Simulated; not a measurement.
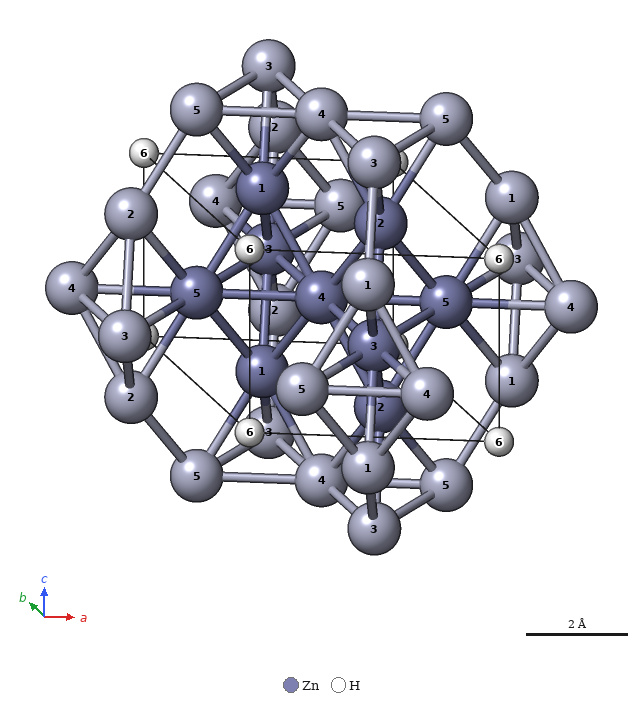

Fig. 1: The input geometry (ball-and-stick view of the cell of the calculation, seen at an oblique angle; neighbours outside the cell are drawn fainter; atoms are numbered from 1 in the order of the input). An atom can appear more than once, as a periodic image.

**Zn$_{5}$H: geometry relaxation (part 1 of 2)**

Zn$_{5}$H (P6/mmm, 6 atoms in the cell), computed with DFT PBE, scalar-relativistic, plane waves, PAW, no spin polarisation.

The structure was made by a generator, so it may or may not be a known phase. Figures and captions count atoms from 1; the log counts them from 0 in places.

**Log**
```
Engine: dft, x86_64-unknown-linux-gnu
Pseudopotentials: kind: paw
Pseudopotential: Zn, paw, valence charge 12, recommended cutoff 420 eV (normal), Zn.paw
Pseudopotential: H, paw, valence charge 1, recommended cutoff 420 eV (normal), H.paw
Functional definition: PBE
  parameter kappa = 0.804
  parameter beta = 0.06672455060314922
  exchange = pbe_x(kappa = kappa, mu = beta*pi^2/3)
  correlation = pbe_c(beta = beta)
Crystal: 6 atoms, lattice volume = 86.895 Å³
Basis set: ecut = 420 eV, 1687 PW (Γ), exchange–correlation on 72×72×54 points (8 copies of the dense FFT grid, shifted against one another)
Bands: 37, of which v1, the nominal top of the filled ones, is band 31 counted from 1 (30 counted from 0)
Symmetry: 24 space group operations
Space group: P6/mmm (ITA 191), of the structure as read, at distance tolerance 4.4e-5 Å
k-points: 21 of 144
Non-local potential: Zn, projectors of the file, l = 0: 2, l = 1: 2, l = 2: 3, l = 3: 1
Non-local potential: H, projectors of the file, l = 0: 2, l = 1: 1
PAW form: soft (Blöchl's): semilocal exchange-correlation on the pseudo side does not see the compensation charge
PAW one-centre angular grid: Zn, 590 points (default); XC on 64 Gauss nodes
PAW one-centre angular grid: H, 110 points (default); XC on 64 Gauss nodes
Initial density: superposition of atomic densities (neutral atoms: chi_scale 0, normalization atom), corrected by the library's trained network
Initial wavefunctions: pseudopotential atomic-orbital guess
Functional: x = pbe(κ = 0.804, μ = 0.2195149727645171), c = pbe(β = 0.06672455060314922)
SCF iter   1: F=—  HF=-16607.812056 eV  |F-HF|=—  |Δ(HF+E_count)|=         —  Δρ=3.37e-3  dr2=2.24e-2  ethr=1.77e-3  ⟨swp⟩=8.5  Hψ=3814  notcnv=0
preconditioner: auto → LDOS  [metal: Δε(μ)=0.054 eV  Ē_g=10.825 eV  σ=0.100 eV  W_gap=0.29  n_scr=26 (ndim 8)  ℏωp=31.1 eV  f_vac=0.012  D(μ)=4.16/eV (n_scr^D=32)  β→1.0]
SCF iter   2: F=—  HF=-16607.808030 eV  |F-HF|=—  |Δ(HF+E_count)|=   4.03e-3  Δρ=1.85e-3  dr2=3.09e-3  ethr=3.67e-5  ⟨swp⟩=1.9  Hψ=1223  notcnv=0
SCF iter   3: F=—  HF=-16607.809250 eV  |F-HF|=—  |Δ(HF+E_count)|=   1.22e-3  Δρ=2.68e-3  dr2=3.43e-3  ethr=5.07e-6  ⟨swp⟩=2.0  Hψ=1387  notcnv=0
SCF iter   4: F=—  HF=-16607.807627 eV  |F-HF|=—  |Δ(HF+E_count)|=   1.62e-3  Δρ=6.91e-4  dr2=5.33e-4  ethr=5.07e-6  ⟨swp⟩=2.0  Hψ=1355  notcnv=0
SCF iter   5: F=—  HF=-16607.807555 eV  |F-HF|=—  |Δ(HF+E_count)|=   7.23e-5  Δρ=2.96e-4  dr2=1.26e-4  ethr=8.74e-7  ⟨swp⟩=2.4  Hψ=1369  notcnv=0
SCF iter   6: F=—  HF=-16607.807556 eV  |F-HF|=—  |Δ(HF+E_count)|=   9.30e-7  Δρ=3.20e-4  dr2=6.37e-5  ethr=2.06e-7  ⟨swp⟩=2.0  Hψ=1341  notcnv=0
SCF iter   7: F=—  HF=-16607.807526 eV  |F-HF|=—  |Δ(HF+E_count)|=   2.97e-5  Δρ=7.18e-5  dr2=5.27e-6  ethr=1.05e-7  ⟨swp⟩=2.0  Hψ=1332  notcnv=0
SCF iter   8: F=—  HF=-16607.807526 eV  |F-HF|=—  |Δ(HF+E_count)|=   2.45e-8  Δρ=1.06e-5  dr2=1.15e-7  ethr=8.64e-9  ⟨swp⟩=2.0  Hψ=788  notcnv=0
SCF iter   9: F=-16607.807526 eV  HF=-16607.807526 eV  |F-HF|=3.04e-9  |Δ(HF+E_count)|=   5.71e-9  Δρ=1.70e-6  dr2=1.15e-9  ethr=1.64e-10  ⟨swp⟩=8.0  Hψ=3437  notcnv=0
SCF 1 converged in 9 iterations: F = -16607.807526 eV  dr2 = 1.15e-9
  greatest PAW one-centre occupation: 0.984 electrons in one spin orbital (limit 2), on the Zn atom at site 3 (counted from 0), in its partial waves of l = 2
relax step   1: F+E_penalty+E_count = -16607.80752621 eV  Δ(F+E_penalty+E_count) = +0.000e0 eV  max|allowed force component| = 1.990e-17 eV/Å  Δτ_max = 0.0000 Å  P = +10.631 GPa  Ω = 86.895 Å³  (9 SCF iters, dr2 threshold 1.00e-7 eV, accepted)
Crystal: 6 atoms, lattice volume = 92.147 Å³
Basis set: ecut = 420 eV, 1831 PW (Γ), exchange–correlation on 72×72×54 points (8 copies of the dense FFT grid, shifted against one another)
Initial density: handed on by an earlier stage of this run
Initial wavefunctions: those handed on with the density
iter 1 solved again at ethr=4.76e-5 eV; its pass at ethr=3.10e-3 eV (dr2=2.90e-2 eV) is discarded
SCF iter   1: F=—  HF=-16608.109233 eV  |F-HF|=—  |Δ(HF+E_count)|=         —  Δρ=7.29e-3  dr2=3.19e-2  ethr=4.76e-5  ⟨swp⟩=2.1  Hψ=4225  notcnv=0
preconditioner: auto → LDOS  [metal: Δε(μ)=0.061 eV  Ē_g=10.642 eV  σ=0.100 eV  W_gap=0.31  n_scr=26 (ndim 8)  ℏωp=30.2 eV  f_vac=0.017  D(μ)=3.75/eV (n_scr^D=26)  β→1.0]
SCF iter   2: F=—  HF=-16608.126558 eV  |F-HF|=—  |Δ(HF+E_count)|=   1.73e-2  Δρ=1.11e-2  dr2=6.04e-2  ethr=4.76e-5  ⟨swp⟩=2.0  Hψ=1554  notcnv=0  recentre
SCF iter   3: F=—  HF=-16608.099215 eV  |F-HF|=—  |Δ(HF+E_count)|=   2.73e-2  Δρ=2.09e-3  dr2=2.80e-3  ethr=4.76e-5  ⟨swp⟩=2.0  Hψ=1692  notcnv=0  defer=28
SCF iter   4: F=—  HF=-16608.098260 eV  |F-HF|=—  |Δ(HF+E_count)|=   9.56e-4  Δρ=4.55e-4  dr2=2.07e-4  ethr=4.59e-6  ⟨swp⟩=2.0  Hψ=1307  notcnv=0  defer=28
SCF iter   5: F=—  HF=-16608.098262 eV  |F-HF|=—  |Δ(HF+E_count)|=   2.38e-6  Δρ=3.68e-4  dr2=1.35e-4  ethr=3.39e-7  ⟨swp⟩=2.0  Hψ=1273  notcnv=0  defer=28
SCF iter   6: F=—  HF=-16608.098235 eV  |F-HF|=—  |Δ(HF+E_count)|=   2.73e-5  Δρ=1.52e-4  dr2=3.63e-5  ethr=2.22e-7  ⟨swp⟩=2.2  Hψ=1247  notcnv=0  defer=28
SCF iter   7: F=—  HF=-16608.098231 eV  |F-HF|=—  |Δ(HF+E_count)|=   4.06e-6  Δρ=3.88e-5  dr2=2.06e-6  ethr=5.94e-8  ⟨swp⟩=1.8  Hψ=771  notcnv=0  defer=28
SCF iter   8: F=-16608.098230 eV  HF=-16608.098230 eV  |F-HF|=8.90e-8  |Δ(HF+E_count)|=   2.91e-7  Δρ=8.42e-6  dr2=8.15e-8  ethr=9.84e-10  ⟨swp⟩=7.8  Hψ=3461  notcnv=0
SCF 2 converged in 8 iterations: F = -16608.098230 eV  dr2 = 8.15e-8
relax step   2: F+E_penalty+E_count = -16608.09823014 eV  Δ(F+E_penalty+E_count) = -2.907e-1 eV  max|allowed force component| = 1.614e-17 eV/Å  Δτ_max = 0.0000 Å  P = +5.184 GPa  Ω = 92.147 Å³  energy of the carried Pulay correction = -4.472e-3 eV  (8 SCF iters, dr2 threshold 6.00e-7 eV, accepted)
Crystal: 6 atoms, lattice volume = 97.725 Å³
Basis set: ecut = 420 eV, 1929 PW (Γ), exchange–correlation on 72×72×54 points (8 copies of the dense FFT grid, shifted against one another)
iter 1 solved again at ethr=4.26e-5 eV; its pass at ethr=3.10e-3 eV (dr2=2.60e-2 eV) is discarded
SCF iter   1: F=—  HF=-16608.225817 eV  |F-HF|=—  |Δ(HF+E_count)|=         —  Δρ=6.67e-3  dr2=2.93e-2  ethr=4.26e-5  ⟨swp⟩=2.0  Hψ=4493  notcnv=0
preconditioner: auto → LDOS  [metal: Δε(μ)=0.033 eV  Ē_g=10.305 eV  σ=0.100 eV  W_gap=0.18  n_scr=26 (ndim 8)  ℏωp=29.3 eV  f_vac=0.021  D(μ)=4.35/eV (n_scr^D=32)  β→1.0]
SCF iter   2: F=—  HF=-16608.241459 eV  |F-HF|=—  |Δ(HF+E_count)|=   1.56e-2  Δρ=1.02e-2  dr2=5.47e-2  ethr=4.26e-5  ⟨swp⟩=3.5  Hψ=2054  notcnv=0  recentre
SCF iter   3: F=—  HF=-16608.216843 eV  |F-HF|=—  |Δ(HF+E_count)|=   2.46e-2  Δρ=1.93e-3  dr2=2.66e-3  ethr=4.26e-5  ⟨swp⟩=2.0  Hψ=1692  notcnv=0  defer=27
SCF iter   4: F=—  HF=-16608.215968 eV  |F-HF|=—  |Δ(HF+E_count)|=   8.75e-4  Δρ=4.05e-4  dr2=1.73e-4  ethr=4.37e-6  ⟨swp⟩=2.0  Hψ=1312  notcnv=0  defer=27
SCF iter   5: F=—  HF=-16608.215985 eV  |F-HF|=—  |Δ(HF+E_count)|=   1.68e-5  Δρ=3.51e-4  dr2=1.11e-4  ethr=2.84e-7  ⟨swp⟩=2.0  Hψ=1333  notcnv=0  defer=27
SCF iter   6: F=—  HF=-16608.215955 eV  |F-HF|=—  |Δ(HF+E_count)|=   2.96e-5  Δρ=1.18e-4  dr2=2.32e-5  ethr=1.82e-7  ⟨swp⟩=2.0  Hψ=1265  notcnv=0  defer=27
SCF iter   7: F=—  HF=-16608.215954 eV  |F-HF|=—  |Δ(HF+E_count)|=   1.49e-6  Δρ=3.71e-5  dr2=2.26e-6  ethr=3.81e-8  ⟨swp⟩=1.8  Hψ=769  notcnv=0  defer=27
SCF iter   8: F=-16608.215953 eV  HF=-16608.215954 eV  |F-HF|=1.66e-7  |Δ(HF+E_count)|=   2.18e-7  Δρ=1.12e-5  dr2=1.60e-7  ethr=9.84e-10  ⟨swp⟩=8.0  Hψ=3484  notcnv=0
SCF 3 converged in 8 iterations: F = -16608.215953 eV  dr2 = 1.60e-7
  greatest PAW one-centre occupation: 0.984 electrons in one spin orbital (limit 2), on the Zn atom at site 4 (counted from 0), in its partial waves of l = 2
relax step   3: F+E_penalty+E_count = -16608.21595341 eV  Δ(F+E_penalty+E_count) = -1.177e-1 eV  max|allowed force component| = 1.879e-17 eV/Å  Δτ_max = 0.0000 Å  P = +1.125 GPa  Ω = 97.725 Å³  energy of the carried Pulay correction = -8.947e-3 eV  (8 SCF iters, dr2 threshold 6.00e-7 eV, accepted)
Crystal: 6 atoms, lattice volume = 99.621 Å³
Basis set: ecut = 420 eV, 1941 PW (Γ), exchange–correlation on 72×72×54 points (8 copies of the dense FFT grid, shifted against one another)
iter 1 solved again at ethr=1.04e-5 eV; its pass at ethr=3.10e-3 eV (dr2=6.36e-3 eV) is discarded
SCF iter   1: F=—  HF=-16608.226223 eV  |F-HF|=—  |Δ(HF+E_count)|=         —  Δρ=2.52e-3  dr2=5.61e-3  ethr=1.04e-5  ⟨swp⟩=2.1  Hψ=4364  notcnv=0
preconditioner: auto → LDOS  [metal: Δε(μ)=0.042 eV  Ē_g=10.148 eV  σ=0.100 eV  W_gap=0.23  n_scr=26 (ndim 8)  ℏωp=29.1 eV  f_vac=0.023  D(μ)=4.29/eV (n_scr^D=26)  β→1.0]
SCF iter   2: F=—  HF=-16608.228055 eV  |F-HF|=—  |Δ(HF+E_count)|=   1.83e-3  Δρ=3.71e-3  dr2=7.92e-3  ethr=9.20e-6  ⟨swp⟩=3.0  Hψ=1815  notcnv=0
SCF iter   3: F=—  HF=-16608.224749 eV  |F-HF|=—  |Δ(HF+E_count)|=   3.31e-3  Δρ=8.76e-4  dr2=7.66e-4  ethr=9.20e-6  ⟨swp⟩=2.0  Hψ=1335  notcnv=0
SCF iter   4: F=—  HF=-16608.224594 eV  |F-HF|=—  |Δ(HF+E_count)|=   1.55e-4  Δρ=3.58e-4  dr2=1.62e-4  ethr=1.26e-6  ⟨swp⟩=2.4  Hψ=1428  notcnv=0
SCF iter   5: F=—  HF=-16608.224592 eV  |F-HF|=—  |Δ(HF+E_count)|=   1.73e-6  Δρ=2.91e-4  dr2=6.55e-5  ethr=2.65e-7  ⟨swp⟩=2.0  Hψ=1352  notcnv=0
SCF iter   6: F=—  HF=-16608.224571 eV  |F-HF|=—  |Δ(HF+E_count)|=   2.14e-5  Δρ=7.11e-5  dr2=9.03e-6  ethr=1.07e-7  ⟨swp⟩=2.0  Hψ=1421  notcnv=0
SCF iter   7: F=-16608.224570 eV  HF=-16608.224571 eV  |F-HF|=1.87e-7  |Δ(HF+E_count)|=   4.50e-7  Δρ=1.65e-5  dr2=2.56e-7  ethr=9.84e-10  ⟨swp⟩=5.6  Hψ=3842  notcnv=0
SCF 4 converged in 7 iterations: F = -16608.224570 eV  dr2 = 2.56e-7
  greatest PAW one-centre occupation: 0.984 electrons in one spin orbital (limit 2), on the Zn atom at site 2 (counted from 0), in its partial waves of l = 2
relax step   4: F+E_penalty+E_count = -16608.22457040 eV  Δ(F+E_penalty+E_count) = -8.617e-3 eV  max|allowed force component| = 1.735e-18 eV/Å  Δτ_max = 0.0000 Å  P = -0.015 GPa  Ω = 99.621 Å³  energy of the carried Pulay correction = -1.044e-2 eV  (7 SCF iters, dr2 threshold 6.00e-7 eV, accepted)
Basis set: ecut = 420 eV, 1941 PW (Γ), exchange–correlation on 72×72×60 points (8 copies of the dense FFT grid, shifted against one another)
Initial wavefunctions: pseudopotential atomic-orbital guess (no wavefunctions were taken with the density)
iter 1 solved again at ethr=5.17e-7 eV; its pass at ethr=3.10e-3 eV (dr2=3.15e-4 eV) is discarded
SCF iter   1: F=—  HF=-16608.219564 eV  |F-HF|=—  |Δ(HF+E_count)|=         —  Δρ=1.48e-3  dr2=8.20e-5  ethr=5.17e-7  ⟨swp⟩=3.0  Hψ=5527  notcnv=0
preconditioner: auto → LDOS  [metal: Δε(μ)=0.042 eV  Ē_g=10.122 eV  σ=0.100 eV  W_gap=0.23  n_scr=26 (ndim 8)  ℏωp=29.1 eV  f_vac=0.023  D(μ)=4.29/eV (n_scr^D=26)  β→1.0]
SCF iter   2: F=—  HF=-16608.234452 eV  |F-HF|=—  |Δ(HF+E_count)|=   1.49e-2  Δρ=2.58e-4  dr2=3.39e-5  ethr=1.34e-7  ⟨swp⟩=2.4  Hψ=1430  notcnv=0
SCF iter   3: F=—  HF=-16608.234439 eV  |F-HF|=—  |Δ(HF+E_count)|=   1.28e-5  Δρ=2.93e-4  dr2=4.74e-5  ethr=5.56e-8  ⟨swp⟩=2.0  Hψ=1418  notcnv=0
SCF iter   4: F=—  HF=-16608.234436 eV  |F-HF|=—  |Δ(HF+E_count)|=   3.05e-6  Δρ=1.25e-4  dr2=8.99e-6  ethr=5.56e-8  ⟨swp⟩=2.1  Hψ=1312  notcnv=0
SCF iter   5: F=—  HF=-16608.234430 eV  |F-HF|=—  |Δ(HF+E_count)|=   6.39e-6  Δρ=3.28e-5  dr2=6.82e-7  ethr=1.47e-8  ⟨swp⟩=2.0  Hψ=1319  notcnv=0
SCF iter   6: F=—  HF=-16608.234430 eV  |F-HF|=—  |Δ(HF+E_count)|=   5.93e-7  Δρ=6.99e-6  dr2=3.93e-8  ethr=1.12e-9  ⟨swp⟩=2.0  Hψ=1385  notcnv=0
SCF iter   7: F=—  HF=-16608.234430 eV  |F-HF|=—  |Δ(HF+E_count)|=   7.59e-8  Δρ=2.81e-6  dr2=1.07e-8  ethr=6.44e-11  ⟨swp⟩=2.1  Hψ=1184  notcnv=0
SCF iter   8: F=-16608.234430 eV  HF=-16608.234430 eV  |F-HF|=1.99e-9  |Δ(HF+E_count)|=   3.94e-9  Δρ=1.32e-6  dr2=2.94e-9  ethr=6.30e-12  ⟨swp⟩=4.4  Hψ=2822  notcnv=0
SCF 5 converged in 8 iterations: F = -16608.234430 eV  dr2 = 2.94e-9
relax step   5: F+E_penalty+E_count = -16608.23443040 eV  Δ(F+E_penalty+E_count) = -9.860e-3 eV  max|allowed force component| = 2.602e-18 eV/Å  Δτ_max = 0.0000 Å  P = -0.008 GPa  Ω = 99.621 Å³  stress off target by 6.60e-2 GPa  SCF on the basis re-selected at this cell (its energy is not comparable with the rows above)  (8 SCF iters)
```

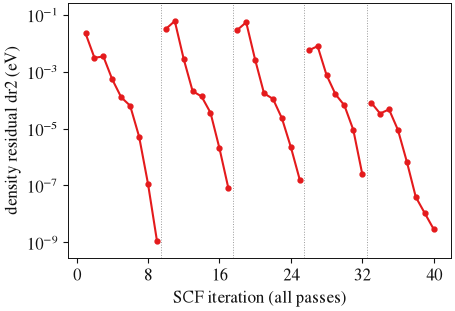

Fig. 2: Convergence of the self-consistent field: density residual dr2 against the SCF iteration. The dotted lines part the SCF passes of the relaxation: geometry steps, rejected trials and re-solves on a re-selected basis. The 5 passes take 7 to 9 iterations each, 40 in all.

The PBE cell relaxation behind this (6 atoms in its input) took 12 s (wall time) on one thread of Intel Xeon Platinum 8488C (Sapphire Rapids), with a peak memory of 0.45 GiB. Command: `dft run input.yaml --threads 1 --pin off --max-ram 2560MiB --backend cpu --events-out ev --progress --plain --runs-dir out`. The host was shared with other jobs. The program was a development build.
